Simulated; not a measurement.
**Single-point calculation, with input and output: OsF₂**

The run: single-point calculation of OsF₂ (6 atoms in the cell). Method and program: DFT, r2SCAN, plane waves, norm-conserving potentials, no spin polarisation.

The structure is a generated one, with these elements put on the sites of a known structure type; it need not be a known phase. Figures and captions count atoms from 1; the log counts them from 0 in places.

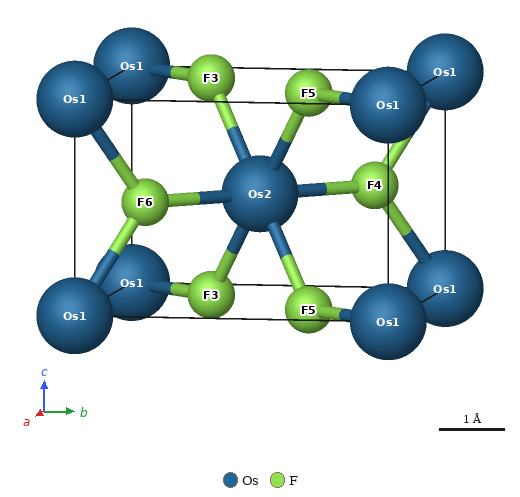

The structure as given in the input (ball-and-stick view of the cell of the calculation, seen slightly off an axis; atoms are numbered from 1 in the order of the input).

## The input
```yaml
crystal:
  lattice:
    - [4.92852334, 0.0, 0.0]
    - [0.0, 4.92852334, 0.0]
    - [0.0, 0.0, 3.37021097]
  atoms:
    - { symbol: Os, position: [0.0, 0.0, 0.0] }
    - { symbol: Os, position: [0.5, 0.5, 0.5] }
    - { symbol: F, position: [0.31, 0.31, 0.0] }
    - { symbol: F, position: [0.19, 0.81, 0.5] }
    - { symbol: F, position: [0.69, 0.69, 0.0] }
    - { symbol: F, position: [0.81, 0.19, 0.5] }
  symmetry: { tolerance: 0.0003 }
kpoints:
  mp_grid: { grid: [4, 4, 5], shift: [0, 0, 0] }
magnetization:
  spin_polarized: false
scf:
  occupations: { method: tetrahedron }
  algorithm: density_mixing
hamiltonian:
  pseudopotentials: { kind: nc, accuracy: standard }
  xc: r2scan
basis:
  ecutwfc: 500
output:
  forces: true
  stress: true
  eigenvalues: true
```

Run as:
```bash
dft run input.yaml --threads 1 --pin off --max-ram 2560MiB --backend cpu --events-out ev --progress --plain --runs-dir out
```

## The program's output
```
Warning: output.forces, output.stress, relax.cell or npt_langevin: where a Kohn–Sham band that disperses or a degenerate level is filled in part under the method tetrahedron, the forces or the stress that this run publishes need not agree with its energy (scf.occupations.method in the input reference, under Limitations); prefer a smearing scheme for the forces or the stress
Warning: basis.ecutwfc = 500 eV is below the records' recommended 1142.878222 eV, and the density's cutoff is lower with it unless basis.ecutrho_ratio is high enough to keep the records' density cutoff: compare with a run at a higher cutoff
Warning: hamiltonian.xc reads the kinetic-energy density τ on the library's norm-conserving files, and those of Os, F were made for PBE. This build holds files of Os, F that were made for r²SCAN, which a deck under this functional can read where it names no table (hamiltonian.pseudopotentials.accuracy or source), types no xc_functional and has no exact exchange, max_exx_coeff or level of output.embedding that keeps them out. To compare such runs, type hamiltonian.pseudopotentials: {kind: paw, frozen_core: stored} on both or, where PAW refuses one, {kind: nc, accuracy: standard}
band count auto-derived: 37 (N_el = 60.0; filled up to band 30; 36 by the electrons, moments and atoms)
Engine: dft, aarch64-unknown-linux-gnu
Pseudopotentials: kind: nc
Pseudopotential: Os, nc, valence charge 16, recommended cutoff 1006.821291 eV (normal), Os.nc.paw (PseudoDojo's, or run here from an input of PseudoDojo's; its table is named by hamiltonian.pseudopotentials.accuracy)
Pseudopotential: F, nc, valence charge 7, recommended cutoff 1142.878222 eV (normal), F.nc.paw (PseudoDojo's, or run here from an input of PseudoDojo's; its table is named by hamiltonian.pseudopotentials.accuracy)
Functional definition: r2SCAN
  parameter k0 = 0.174
  parameter k1 = 0.065
  parameter a1 = 4.9479
  exchange = r2scan_x(k0 = k0, k1 = k1, a1 = a1)
  correlation = r2scan_c
Crystal: 6 atoms, lattice volume = 81.864 Å³
Basis set: ecut = 500 eV, 2053 PW (Γ), exchange–correlation on 144×144×100 points (64 copies of the dense FFT grid, shifted against one another)
Bands: 37, of which v1, the nominal top of the filled ones, is band 30 counted from 1 (29 counted from 0)
Symmetry: 16 space group operations
Space group: P42/mnm (ITA 136), of the structure as read, at distance tolerance 1.3e-3 Å
k-points: 18 of 80
Non-local potential: Os, projectors of the file, l = 0: 2, l = 1: 2, l = 2: 2, l = 3: 2
Non-local potential: F, projectors of the file, l = 0: 2, l = 1: 2, l = 2: 1
Initial density: superposition of atomic densities (chi_scale 0.1, normalization cell, long waves kept (reshape's long-wave potential 0.01 eV rms))
Initial wavefunctions: pseudopotential atomic-orbital guess
Functional: x = r2scan, c = r2scan; τ floored in thin density (d = 2e-4 eV/Å³)
SCF iter   1: F=—  HF=-8267.842197 eV  |F-HF|=—  |Δ(HF+E_count)|=         —  Δρ=3.60e-1  dr2=9.30e1  dr2_τ=1.39e2  ethr=3.10e-3  ⟨swp⟩=6.2  Hψ=2911  notcnv=0
preconditioner: auto → Kerker (q_TF=auto, 2.591 Å⁻¹)  [metal: no gap  n_scr=22 (ndim 8)  ℏωp=27.2 eV  f_vac=0.063]
SCF iter   2: F=—  HF=-8250.231534 eV  |F-HF|=—  |Δ(HF+E_count)|=    1.76e1  Δρ=1.18e-1  dr2=2.99e0  dr2_τ=3.94e1  ethr=3.10e-3  ⟨swp⟩=4.1  Hψ=1912  notcnv=0  defer=24
preconditioner: auto → Resta (q_TF=auto, 2.591 Å⁻¹)  ε∞=8.4  [insulator: Δε(μ)=0.128 eV  Ē_g=9.055 eV  n_scr=22 (ndim 8)  ℏωp=24.6 eV  f_vac=0.053  ε∞_Penn≈8.4]
SCF iter   3: F=—  HF=-8250.036508 eV  |F-HF|=—  |Δ(HF+E_count)|=   1.95e-1  Δρ=6.41e-2  dr2=9.01e-1  dr2_τ=5.69e-1  ethr=3.10e-3  ⟨swp⟩=2.2  Hψ=996  notcnv=0  defer=37
SCF iter   4: F=—  HF=-8250.175619 eV  |F-HF|=—  |Δ(HF+E_count)|=   1.39e-1  Δρ=5.56e-3  dr2=2.03e-2  dr2_τ=1.57e-2  ethr=1.50e-3  ⟨swp⟩=2.3  Hψ=1262  notcnv=0  defer=36
SCF iter   5: F=—  HF=-8250.180144 eV  |F-HF|=—  |Δ(HF+E_count)|=   4.52e-3  Δρ=1.90e-3  dr2=2.72e-3  dr2_τ=8.27e-4  ethr=3.38e-5  ⟨swp⟩=2.1  Hψ=1210  notcnv=0  defer=36
SCF iter   6: F=—  HF=-8250.181264 eV  |F-HF|=—  |Δ(HF+E_count)|=   1.12e-3  Δρ=4.00e-4  dr2=1.19e-4  dr2_τ=2.75e-5  ethr=4.54e-6  ⟨swp⟩=2.1  Hψ=1185  notcnv=0  defer=36
SCF iter   7: F=—  HF=-8250.181326 eV  |F-HF|=—  |Δ(HF+E_count)|=   6.20e-5  Δρ=1.04e-4  dr2=8.65e-6  dr2_τ=2.40e-6  ethr=1.99e-7  ⟨swp⟩=2.0  Hψ=1210  notcnv=0  defer=36
SCF iter   8: F=—  HF=-8250.181335 eV  |F-HF|=—  |Δ(HF+E_count)|=   9.28e-6  Δρ=3.12e-5  dr2=5.56e-7  dr2_τ=2.89e-7  ethr=1.44e-8  ⟨swp⟩=2.0  Hψ=1212  notcnv=0  defer=36
SCF iter   9: F=-8250.181335 eV  HF=-8250.181335 eV  |F-HF|=4.57e-9  |Δ(HF+E_count)|=   1.30e-7  Δρ=6.34e-6  dr2=2.26e-8  dr2_τ=1.16e-8  ethr=1.67e-10  ⟨swp⟩=10.2  Hψ=3180  notcnv=0
SCF 1 converged in 9 iterations: F = -8250.181335 eV  dr2 = 2.26e-8
```

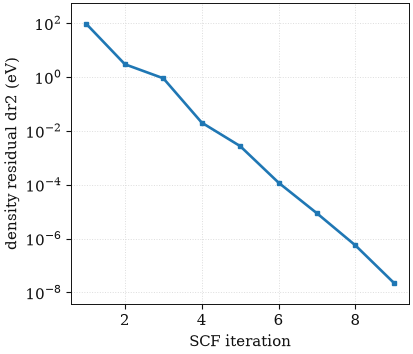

Convergence of the self-consistent field: density residual dr2 against the SCF iteration. The residual falls at every step.

```
SCF converged after 9 iterations
Stability not checked: this state was not tested for a lower state beside it, because cold or Methfessel-Paxton smearing, or corrected tetrahedra, fill the levels in a way that the test cannot read (fill_not_monotonic; see scf.lower_state_search)
Free energy (F): -8250.181335 eV
Harris-Foulkes:  -8250.181335 eV  (|F-HF|=4.57e-9)
Internal energy: -8250.181335 eV  (E = F + TS)
E sigma→0 (E₀):  -8250.181335 eV
Fermi energy:    10.768187 eV
--- Per-component energies (eV) ---
  E_band       = -709.922562
  E_kinetic    = 3191.951881
  E_local      = -6365.620133  (includes V_loc(G=0)·N_el)
  E_nonlocal   = 99.681502
  E_hartree    = 1942.695287
  E_xc         = -1816.701187
  E_vxc        = -1622.145348  (∫ρ·V_xc dr)
  E_vtau       = 100.821466  (kinetic-family band-sum trace: ∫τ·v_τ [+ j·A + Jᵃ·Aᵃ] dr)
  E_ewald      = -5302.188684
  E_smearing   = -0.000000  (= −TS)
  E_closure    = -0.000000  (closes the sum)
  Σ components = -8250.181335   (vs F -8250.181335, Δ=0.00e0)
--- Forces (eV/Å), atoms counted from 1 ---
  atom   1  Os     0.00000000    -0.00000000     0.00000000
  atom   2  Os     0.00000000     0.00000000     0.00000000
  atom   3  F     -0.03064126    -0.03064126     0.00000000
  atom   4  F      0.03064126    -0.03064126     0.00000000
  atom   5  F      0.03064126     0.03064126     0.00000000
  atom   6  F     -0.03064126     0.03064126     0.00000000
  max |Σ_I F_I| component: 4.86e-17 eV/Å
--- Stress (GPa, compression-positive) ---
       -8.726536       0.000000       0.000000
        0.000000      -8.726536       0.000000
        0.000000       0.000000      -3.902178
  P = ⅓ Tr σ = -7.1184 GPa (-71.184 kbar)
--- Band table (eV; the first three rows and the last of 18) ---
  k-point 0: bands = ["-77.1933", "-77.1749", "-36.1394", "-36.1218", "-35.9302", "-35.9302", "-35.8510", "-35.8510", "-19.0212", "-18.7357", "-18.4890", "-18.4890", "0.2883", "0.8130", "1.8179", "1.8179", "2.2762", "2.8196", "3.0148", "3.0148", "3.5055", "3.9428", "3.9428", "4.4614", "9.2303", "9.4004", "9.7316", "9.7316", "9.8334", "10.4939", "10.9362", "10.9422", "13.1470", "13.1470", "13.8297", "17.1567", "17.1567"]
  k-point 1: bands = ["-77.1933", "-77.1516", "-36.1653", "-36.1497", "-35.9259", "-35.9259", "-35.8413", "-35.8413", "-18.9174", "-18.6828", "-18.5318", "-18.5318", "0.6143", "1.0562", "1.9249", "1.9249", "2.4305", "2.5385", "2.7740", "3.1436", "3.1436", "3.7492", "3.7492", "4.3865", "9.4076", "9.7398", "9.7432", "9.7865", "9.7865", "10.7016", "11.3984", "11.4467", "12.6313", "12.6313", "13.6840", "18.3523", "18.3523"]
  k-point 2: bands = ["-77.2417", "-77.2147", "-36.2260", "-36.2234", "-35.9305", "-35.9305", "-35.8486", "-35.8486", "-18.7246", "-18.6373", "-18.6072", "-18.6072", "1.1816", "1.3768", "1.5914", "1.8038", "2.1828", "2.1828", "2.8004", "2.8004", "3.1357", "3.5313", "3.5313", "3.9176", "9.7311", "9.7553", "9.9538", "9.9538", "9.9983", "10.1484", "11.9828", "11.9828", "12.0544", "12.3428", "14.7128", "17.3132", "20.1995"]
  k-point 17: bands = ["-77.2151", "-77.2151", "-36.2130", "-36.2130", "-35.9324", "-35.9324", "-35.8471", "-35.8471", "-18.6614", "-18.6614", "-18.6213", "-18.6213", "1.0843", "1.0843", "1.8982", "1.8982", "2.0025", "2.0025", "2.7338", "2.7338", "3.7357", "3.7357", "3.8258", "3.8258", "9.8713", "9.8713", "9.9654", "9.9654", "9.9693", "9.9693", "11.8517", "11.8517", "12.3476", "12.3476", "16.8786", "16.8786", "17.8620"]
```

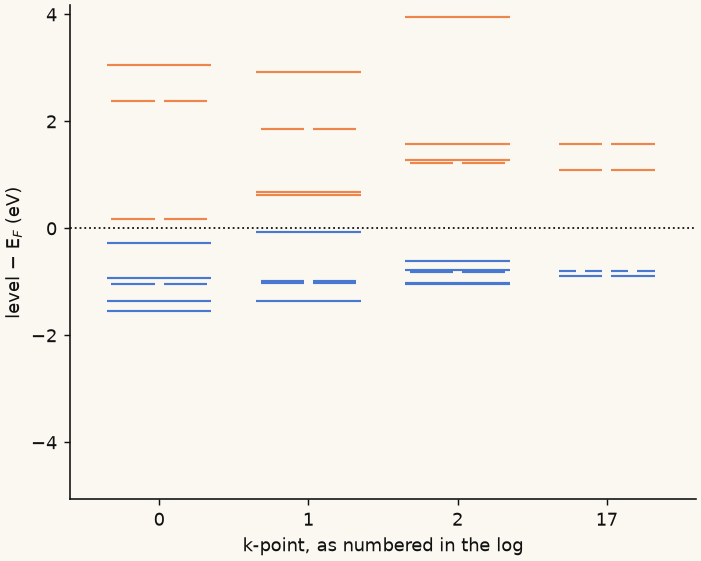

Kohn–Sham levels near the Fermi level (dotted) at the few k-points that the log prints; levels within 0.02 eV of each other stand side by side. Among these points the highest filled and lowest empty levels are 0.23 eV apart; the gap on the full mesh, 0.14 eV, has an edge at a point that isn't printed.

## Results in brief

- outcome: converged
- space group (tolerance 0.01 Å): P4₂/mnm (136)
- electrons treated: 60
- free energy: −8250.1813 eV
- Fermi energy: 10.768 eV
- gap on the k-point mesh: 0.14 eV
- pressure: −7.12 GPa
- largest force (length of the vector): 0.043 eV/Å
- hardware: 1 thread of Arm Neoverse V2, 24 GiB of memory available, shared host
- wall time: 7.8 s
- peak memory: 0.4 GiB

## Remarks

Settings chosen away from the usual ones: scf.algorithm set to density_mixing; hamiltonian.pseudopotentials set to {"kind": "nc", "accuracy": "standard"} (from {"kind": "paw"}); scf.occupations.width removed; scf.occupations.method set to tetrahedron (from gaussian). Notes on the run: the cutoff is below the recommended one. Spin–orbit coupling is left out, which matters for Os.
